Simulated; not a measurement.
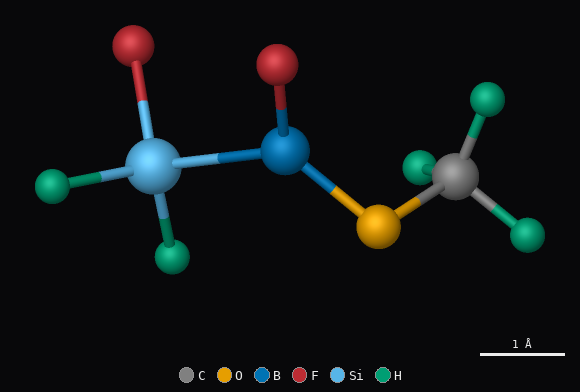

CH₅BF₂OSi (coarse preliminary run), before the relaxation. Style: ball-and-stick. Shown from a free direction.

The start comes from a force field.

Theory: RKS PBE-D4/def2-SVP.

Input
```yaml
crystal:
  periodic: [false, false, false]
  atoms:
    - {symbol: C, position_ang: [-1.424700, -0.979400, -0.583700]}
    - {symbol: O, position_ang: [-1.174600, 0.437600, -0.591300]}
    - {symbol: B, position_ang: [-0.267700, 0.712900, 0.499500]}
    - {symbol: F, position_ang: [-0.667500, 1.067600, 1.817900]}
    - {symbol: Si, position_ang: [1.683000, 0.682900, 0.178900]}
    - {symbol: F, position_ang: [2.401200, -0.443400, 1.196700]}
    - {symbol: H, position_ang: [-0.539300, -1.552100, -0.780400]}
    - {symbol: H, position_ang: [-1.937800, -1.231600, 0.341700]}
    - {symbol: H, position_ang: [-2.178300, -1.116300, -1.383000]}
    - {symbol: H, position_ang: [2.243000, 2.019200, 0.512800]}
    - {symbol: H, position_ang: [1.928100, 0.345500, -1.188400]}
basis:
  gaussian: {orbitals: def2-SVP}
hamiltonian: {xc: pbe, dispersion: d4}
relax: {f_tol: 0.03, max_steps: 200}
```

Run as
```bash
dft run in.yaml --threads 4 --pin off --events-out ev --progress --plain --max-ram 10444MiB
```

Q: Where does the relaxation end?

A: The energy falls by 1.141 eV in 27 accepted moves (29 points after the start). Largest force component: 2.7 eV/Å at the start, 0.017 eV/Å at the end. The line search rejected the trial steps at points 18, 28 of the run, counted from 0. The forces were under the threshold at step 23 (counted from 0), but the run went on from there. The atom that moves furthest after the best rigid fit is F4 (1.76 Å). Largest moves by element: F 1.76 Å, H 1.46 Å, O 0.74 Å, B 0.43 Å, C 0.35 Å, Si 0.10 Å. Near-neighbour distances that change, for instance: O2–B3 1.445 → 1.348 Å, Si5–H11 1.429 → 1.506 Å, B3–F4 1.423 → 1.346 Å, B3–Si5 1.977 → 2.044 Å. Bond angles that change, for instance: C1–O2–B3 107.0° → 125.2°, O2–B3–Si5 119.6° → 129.3°, O2–B3–F4 124.8° → 116.0°. Among other motions, groups turn about B3–Si5 by about 120°, O2–B3 by about 90°, C1–O2 by about 65°.

History of the run:

```json
{"step": "0", "E − E(0), eV": "0.0000", "largest force component, eV/Å": "2.6584", "note": ""}
{"step": "1", "E − E(0), eV": "-0.4365", "largest force component, eV/Å": "1.4615", "note": ""}
{"step": "2", "E − E(0), eV": "-0.5520", "largest force component, eV/Å": "1.1246", "note": ""}
{"step": "3", "E − E(0), eV": "-0.6217", "largest force component, eV/Å": "1.1097", "note": ""}
{"step": "4", "E − E(0), eV": "-0.7345", "largest force component, eV/Å": "1.0391", "note": ""}
{"step": "5", "E − E(0), eV": "-0.8295", "largest force component, eV/Å": "1.0199", "note": ""}
{"step": "6", "E − E(0), eV": "-0.9659", "largest force component, eV/Å": "0.6757", "note": ""}
{"step": "7", "E − E(0), eV": "-1.0184", "largest force component, eV/Å": "0.1441", "note": ""}
{"step": "8", "E − E(0), eV": "-1.0214", "largest force component, eV/Å": "0.4344", "note": ""}
{"step": "9", "E − E(0), eV": "-1.0282", "largest force component, eV/Å": "0.2004", "note": ""}
{"step": "10", "E − E(0), eV": "-1.0325", "largest force component, eV/Å": "0.1224", "note": ""}
{"step": "11", "E − E(0), eV": "-1.0389", "largest force component, eV/Å": "0.3215", "note": ""}
{"step": "12", "E − E(0), eV": "-1.0467", "largest force component, eV/Å": "0.4090", "note": ""}
{"step": "13", "E − E(0), eV": "-1.0556", "largest force component, eV/Å": "0.6199", "note": ""}
{"step": "14", "E − E(0), eV": "-1.0715", "largest force component, eV/Å": "0.6518", "note": ""}
{"step": "15", "E − E(0), eV": "-1.0881", "largest force component, eV/Å": "0.5746", "note": ""}
{"step": "16", "E − E(0), eV": "-1.1024", "largest force component, eV/Å": "0.6037", "note": ""}
{"step": "17", "E − E(0), eV": "-1.1193", "largest force component, eV/Å": "0.2815", "note": ""}
{"step": "18", "E − E(0), eV": "-1.1061", "largest force component, eV/Å": "0.5277", "note": "rejected"}
{"step": "19", "E − E(0), eV": "-1.1273", "largest force component, eV/Å": "0.0819", "note": ""}
{"step": "20", "E − E(0), eV": "-1.1306", "largest force component, eV/Å": "0.1235", "note": ""}
{"step": "21", "E − E(0), eV": "-1.1330", "largest force component, eV/Å": "0.1638", "note": ""}
{"step": "22", "E − E(0), eV": "-1.1350", "largest force component, eV/Å": "0.1255", "note": ""}
{"step": "23", "E − E(0), eV": "-1.1372", "largest force component, eV/Å": "0.0261", "note": ""}
{"step": "24", "E − E(0), eV": "-1.1383", "largest force component, eV/Å": "0.0755", "note": ""}
{"step": "25", "E − E(0), eV": "-1.1394", "largest force component, eV/Å": "0.0602", "note": ""}
{"step": "26", "E − E(0), eV": "-1.1403", "largest force component, eV/Å": "0.0414", "note": ""}
{"step": "27", "E − E(0), eV": "-1.1407", "largest force component, eV/Å": "0.0416", "note": ""}
{"step": "28", "E − E(0), eV": "-1.1402", "largest force component, eV/Å": "0.0805", "note": "rejected"}
{"step": "29", "E − E(0), eV": "-1.1409", "largest force component, eV/Å": "0.0171", "note": ""}
```

Final geometry:

```xyz
11

C    -1.3585   -1.1511   -0.2886
O    -1.4484    0.2277    0.0580
B    -0.3979    1.0462    0.2643
F    -0.6951    2.3214    0.5766
Si    1.6019    0.6337    0.1669
F     1.8734   -0.9621   -0.1955
H    -0.3095   -1.5039   -0.3443
H    -1.9068   -1.7451    0.4705
H    -1.8508   -1.3063   -1.2702
H     2.2808    0.9219    1.4796
H     2.2761    1.4603   -0.8964
```

After the run, drawn alike:

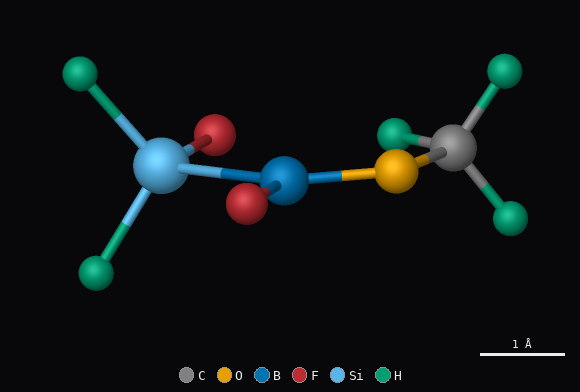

The run behind this (11 atoms in its input) needed 44 s (wall time) on 4 threads of Arm Neoverse V1. The host was shared, so the time is rough. The program was a development build.
